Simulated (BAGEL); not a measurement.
# CF2 (SMILES F[C]F) at FCI/STO-3G (density fitting with cc-pvqz-jkfit)

Aim: the energy change on altering one bond length of CF2 at FCI/STO-3G (density fitting with cc-pvqz-jkfit), from 2 runs. 

The calculation is run with BAGEL 1.2.2.

1 further run of the same task is left out (set aside as unsound or not needed).

## (1) The structure to begin with

CF2 has 3 atoms, charge 0, and is taken as a singlet. As SMILES, `F[C]F`. The coordinates come from a PBE0-D4/def2-TZVP relaxation.

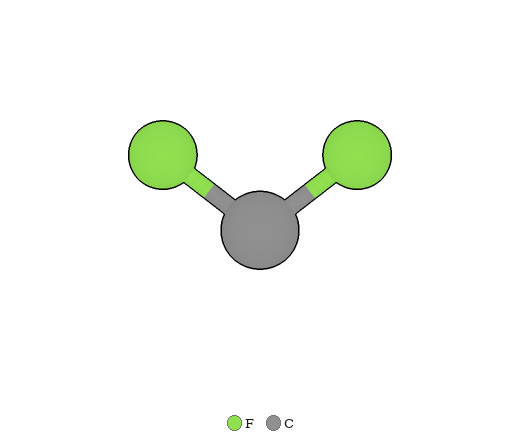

Viewed from a chosen angle; fluorine green, carbon grey.

## (2) A single-point energy at FCI/STO-3G (density fitting with cc-pvqz-jkfit)

Input file calc.json:

```json
{ "bagel" : [

{
  "title" : "molecule",
  "basis" : "sto-3g",
  "df_basis" : "cc-pvqz-jkfit",
  "angstrom" : "true",
  "geometry" : [
    { "atom" : "F", "xyz" : [       0.316310,       0.971410,       0.281600 ] },
    { "atom" : "C", "xyz" : [       0.382340,      -0.318520,       0.175150 ] },
    { "atom" : "F", "xyz" : [      -0.698640,      -0.652890,      -0.456750 ] }
  ]
},

{
  "title" : "hf",
  "charge" : 0
},

{
  "title" : "fci",
  "nstate" : 1,
  "charge" : 0,
  "ncore" : 3
}

]}
```

Command:

```
$ BAGEL_NUM_THREADS=1 BAGEL calc.json > calc.out
```

Standard output:

```text
* using 1 threads per process

  ===============================================================
  ===============================================================

  *** Geometry ***

  { "atom" : "F", "xyz" : [      0.597739,      1.835699,      0.532147 ] },
  { "atom" : "C", "xyz" : [      0.722518,     -0.601916,      0.330986 ] },
  { "atom" : "F", "xyz" : [     -1.320238,     -1.233783,     -0.863132 ] },

  Number of auxiliary basis functions:      318

  Since a DF basis is specified, we compute 2- and 3-index integrals:
    o Being stored without compression. Storage requirement is 0.001 GB

  Number of basis functions:       15
  Number of electrons      :       24

    * METHOD: MOLECULE                             0.04

  *** RHF ***

  === Nuclear Repulsion ===
    64.9794249214

      * DIIS with orbital gradients will be used.

  === RHF iteration (sto-3g) ===
      0       -233.33730366          0.03013410           0.00
      1       -233.39293084          0.01018618           0.00
      2       -233.39808710          0.00170260           0.00
      3       -233.39863311          0.00049036           0.00
      4       -233.39866981          0.00009540           0.00
      5       -233.39867074          0.00001391           0.00
      6       -233.39867077          0.00000145           0.00
      7       -233.39867077          0.00000029           0.00
      8       -233.39867077          0.00000004           0.00
      9       -233.39867077          0.00000001           0.00
     10       -233.39867077          0.00000000           0.00
    * SCF iteration converged.

    * Permanent dipole moment:
           (    0.204002,    -0.169957,     0.093453) a.u.

    * METHOD: HF                                   0.05

  ---------------------------
        FCI calculation
  ---------------------------

  Performs exactly the same way as Knowles & Handy 1984 CPL

  o alpha-beta strings
      length:           440
  o size of the space
      determinant space:  48400
      spin-adapted space: 15730

  o single displacement lists (alpha)
      length:          7920
  o single displacement lists (beta)
      length:          7920

     guess   0:   closed 111111111...         open ............

  === FCI iteration ===

      0  0      -233.39867077     2.10e-03      0.09
      1  0      -233.49367452     1.04e-03      0.08
      2  0      -233.51076510     4.71e-04      0.08
      3  0      -233.51380235     2.50e-04      0.09
      4  0      -233.51451534     1.13e-04      0.09
      5  0      -233.51467796     5.16e-05      0.09
      6  0      -233.51471117     2.04e-05      0.13
      7  0      -233.51471768     8.15e-06      0.16
      8  0      -233.51471857     3.41e-06      0.16
      9  0      -233.51471871     1.58e-06      0.12
     10  0      -233.51471874     6.85e-07      0.12
     11  0      -233.51471874     2.65e-07      0.13
     12  0      -233.51471874     1.12e-07      0.12
     13  0      -233.51471874     3.48e-08      0.12
     14  0      -233.51471874     1.38e-08      0.17
     15  0      -233.51471874     4.72e-09      0.13
     16  0      -233.51471874     1.86e-09      0.13
     17  0      -233.51471874     9.19e-10      0.10
     18  0      -233.51471874     4.19e-10      0.10
     19  0      -233.51471874     1.69e-10      0.10
    ** throwing out 1 trial vectors **
     20  0 *    -233.51471874     6.93e-11      0.10

     * ci vector, state   0, <S^2> = 0.0000
       222222222...     0.9561582205
       22222222.2..    -0.0967430688
       22222b222a..     0.0683609095
       22222a222b..     0.0683609095
       22222222..2.    -0.0632607943
       22222.2222..    -0.0615256664
       222222.222..    -0.0591971327

    * METHOD: FCI                                  2.42

  ===============================================================
```

Run time: 4.8 s. Hardware: 1 thread of Intel Xeon 6975P-C (Granite Rapids), shared host; peak memory 0.14 GiB.

## (3) The distorted shape, same level

Input file job.json:

```json
{ "bagel" : [

{
  "title" : "molecule",
  "basis" : "sto-3g",
  "df_basis" : "cc-pvqz-jkfit",
  "angstrom" : true,
  "geometry" : [
    { "atom" : "F", "xyz" : [       0.856799,       1.138595,       0.597549 ] },
    { "atom" : "C", "xyz" : [       0.922829,      -0.151335,       0.491099 ] },
    { "atom" : "F", "xyz" : [      -0.698640,      -0.652890,      -0.456750 ] }
  ]
},

{
  "title" : "hf"
},

{
  "title" : "fci",
  "nstate" : 1,
  "ncore" : 3
}

]}
```

Command:

```
$ BAGEL_NUM_THREADS=1 BAGEL job.json > job.out
```

Standard output:

```text
* using 1 threads per process

  ===============================================================
  ===============================================================

  *** Geometry ***

  { "atom" : "F", "xyz" : [      1.619115,      2.151633,      1.129204 ] },
  { "atom" : "C", "xyz" : [      1.743894,     -0.285982,      0.928043 ] },
  { "atom" : "F", "xyz" : [     -1.320238,     -1.233783,     -0.863132 ] },

  Number of auxiliary basis functions:      318

  Since a DF basis is specified, we compute 2- and 3-index integrals:
    o Being stored without compression. Storage requirement is 0.001 GB

  Number of basis functions:       15
  Number of electrons      :       24

    * METHOD: MOLECULE                             0.05

  *** RHF ***

  === Nuclear Repulsion ===
    53.2583606074

      * DIIS with orbital gradients will be used.

  === RHF iteration (sto-3g) ===
      0       -232.99218423          0.04085851           0.00
      1       -231.97674345          0.17143935           0.00
      2       -233.20466314          0.01322584           0.00
      3       -233.22244746          0.00636295           0.00
      4       -233.23206231          0.00284958           0.00
      5       -233.23322698          0.00111682           0.00
      6       -233.23332552          0.00027280           0.00
      7       -233.23333734          0.00007331           0.00
      8       -233.23333796          0.00001843           0.00
      9       -233.23333806          0.00000872           0.00
     10       -233.23333808          0.00000347           0.00
     11       -233.23333809          0.00000152           0.00
     12       -233.23333809          0.00000033           0.00
     13       -233.23333809          0.00000006           0.00
     14       -233.23333809          0.00000002           0.00
     15       -233.23333809          0.00000001           0.00
     16       -233.23333809          0.00000000           0.00
    * SCF iteration converged.

    * Permanent dipole moment:
           (   -0.387529,    -0.501610,    -0.268791) a.u.

    * METHOD: HF                                   0.07

  ---------------------------
        FCI calculation
  ---------------------------

  Performs exactly the same way as Knowles & Handy 1984 CPL

  o alpha-beta strings
      length:           440
  o size of the space
      determinant space:  48400
      spin-adapted space: 15730

  o single displacement lists (alpha)
      length:          7920
  o single displacement lists (beta)
      length:          7920

     guess   0:   closed 111111111...         open ............

  === FCI iteration ===

      0  0      -233.23333809     2.12e-03      0.09
      1  0      -233.38257632     1.20e-03      0.09
      2  0      -233.41020958     6.06e-04      0.09
      3  0      -233.41835478     3.26e-04      0.11
      4  0      -233.42054491     1.96e-04      0.13
      5  0      -233.42163242     1.62e-04      0.11
      6  0      -233.42233718     1.47e-04      0.12
      7  0      -233.42288055     1.27e-04      0.08
      8  0      -233.42332226     1.00e-04      0.08
      9  0      -233.42353232     5.89e-05      0.08
     10  0      -233.42359875     3.03e-05      0.08
     11  0      -233.42361340     1.27e-05      0.08
     12  0      -233.42361633     5.83e-06      0.08
     13  0      -233.42361707     3.46e-06      0.08
     14  0      -233.42361736     2.27e-06      0.08
     15  0      -233.42361749     1.32e-06      0.08
     16  0      -233.42361753     7.45e-07      0.08
     17  0      -233.42361754     3.95e-07      0.09
     18  0      -233.42361754     1.87e-07      0.10
     19  0      -233.42361754     9.85e-08      0.09
    ** throwing out 1 trial vectors **
     20  0      -233.42361754     5.65e-08      0.08
    ** throwing out 1 trial vectors **
     21  0      -233.42361754     3.40e-08      0.08
    ** throwing out 1 trial vectors **
     22  0      -233.42361754     1.88e-08      0.11
    ** throwing out 1 trial vectors **
     23  0      -233.42361754     1.06e-08      0.11
    ** throwing out 1 trial vectors **
     24  0      -233.42361754     5.37e-09      0.11
    ** throwing out 1 trial vectors **
     25  0      -233.42361754     2.82e-09      0.11
    ** throwing out 1 trial vectors **
     26  0      -233.42361754     1.49e-09      0.11
    ** throwing out 1 trial vectors **
     27  0      -233.42361754     7.53e-10      0.11
    ** throwing out 1 trial vectors **
     28  0      -233.42361754     3.57e-10      0.12
    ** throwing out 1 trial vectors **
     29  0      -233.42361754     1.62e-10      0.12
    ** throwing out 1 trial vectors **
     30  0 *    -233.42361754     7.37e-11      0.10

     * ci vector, state   0, <S^2> = -0.0000
       222222222...    -0.8631584825
       22222222..2.     0.3005123663
       222222b22a..     0.1323997019
       222222a22b..     0.1323997019
       222222a2bba.     0.1027128614
       222222b2aab.     0.1027128614
       222222a2abb.    -0.0963523472
       222222b2baa.    -0.0963523472
       22222.2222..     0.0655407898
       2222.22222..     0.0623682318
       2222a2222b..    -0.0575102098
       2222b2222a..    -0.0575102098
       22222b22a.2.     0.0550685310
       22222a22b.2.     0.0550685310
       222222b2.a2.    -0.0550200858
       222222a2.b2.    -0.0550200858

    * METHOD: FCI                                  3.03

  ===============================================================
```

Run time: 5.4 s. Hardware: 1 thread of Intel Xeon 6975P-C (Granite Rapids), shared host; peak memory 0.14 GiB.

## (4) Summary of results

At FCI/STO-3G (density fitting with cc-pvqz-jkfit), 3 core orbitals frozen:

| quantity | value |
| --- | --- |
| first shape: total energy | -233.51472 Eh |
| distorted shape: total energy | -233.42362 Eh |
| energy change with the C2–F3 bond stretched from 1.296 to 1.944 Å | 2.479 eV |

What this shows: With the C2–F3 bond stretched from 1.296 to 1.944 Å the energy rises by 2.48 eV (239 kJ/mol). The first shape isn't relaxed at this level, so the change isn't measured from a minimum. The minimal basis adds a large error of its own.
